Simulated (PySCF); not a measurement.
# Run report: BNH4 (charge +1), single-point calculation

- system: BNH4, charge +1, multiplicity 2
- method: RPA (PBE)/def2-TZVPP, UKS (PySCF 2.14.0)

The geometry is that of the parent species in another charge or spin state. The geometry comes from this level: PBE0-D4/def2-TZVP.

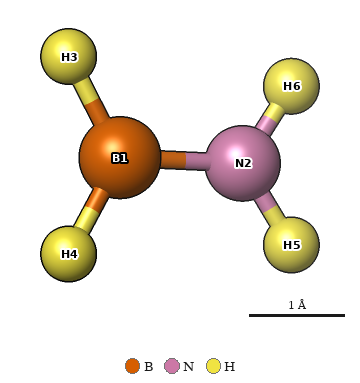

The structure as given in the input (ball-and-stick view, seen at a tilt; atoms are numbered from 1 in the order of the input). Bond lengths as drawn: B–H 1.20 Å, B–N 1.38 Å and H–N 1.01 Å.

**Input file (calc.py)**
```python
from pyscf import gto, dft
from pyscf.gw.urpa import URPA

mol = gto.M(
    atom='''
B     -0.242263    -1.284258    -0.048377
N      0.276089     1.280100     0.020409
H      0.426700    -2.585145     1.677132
H     -1.345485    -2.132934    -1.831523
H     -0.229791     2.482533    -1.362115
H      1.194307     2.119139     1.457546
''',
    unit='bohr',
    max_memory=1860,
    charge=1,
    basis='def2-tzvpp',
    verbose=3,
    spin=1,
)

myscf = dft.UKS(mol)
myscf.xc = 'pbe'
myscf.grids.level = 5
myscf.conv_tol = 1e-10
myscf.kernel()
if not myscf.converged:
    myscf = myscf.newton().run(myscf.mo_coeff, myscf.mo_occ)

rpa = URPA(myscf, frozen=2)
rpa.kernel()
e_exx = myscf.to_hf().energy_tot(myscf.make_rdm1())
e_tot = e_exx + rpa.e_corr
print('E(%s) = %.9f' % ('PBE', e_tot))
```

Machine: 1 thread of Arm Neoverse N1, 24 GiB of memory available, shared host.

Run as:
```bash
OMP_NUM_THREADS=1 python calc.py
```

**Log**
```
WARN: HOMO -0.347058198510384 >= LUMO -0.34705819851038

WARN: HOMO -0.518925903795314 >= LUMO -0.530766085941295

WARN: HOMO -0.532492443333306 >= LUMO -0.535224312748005

WARN: HOMO -0.53634790535779 >= LUMO -0.536381663395154

WARN: HOMO -0.533200195202925 >= LUMO -0.535552632733346

WARN: HOMO -0.521814075827473 >= LUMO -0.530426957512443

WARN: HOMO -0.523228039421227 >= LUMO -0.532238187074343

WARN: HOMO -0.529411454296797 >= LUMO -0.534827221575137

WARN: HOMO -0.528529488854389 >= LUMO -0.533986379789003

WARN: HOMO -0.527740035839884 >= LUMO -0.533292004739641

WARN: HOMO -0.535436285861604 >= LUMO -0.536176663889277

WARN: HOMO -0.536930047927246 >= LUMO -0.53648479222152

WARN: HOMO -0.534128211982754 >= LUMO -0.535017527269263

SCF not converged.
SCF energy = -81.537632742239 after 50 cycles  <S^2> = 0.75604182  2S+1 = 2.0060327
converged SCF energy = -81.5389543301623  <S^2> = 0.75729045  2S+1 = 2.0072772
E(URPA) = -81.654497107724  E_corr = -0.548117952519574  E_hf = -81.1063791552044
E(PBE) = -81.654510980
```

**Key numbers**

| quantity | value |
| --- | --- |
| outcome | converged |
| total energy | −81.654511 hartree |
| SCF energy | −81.538954 hartree |
| correlation energy | −0.548118 hartree |
| basis functions | 118 |
| ⟨S²⟩ | 0.757 |
| wall time | 4 min |
| peak memory | 0.85 GiB |

Further notes kept with the run: dipole of an ion depends on the origin.
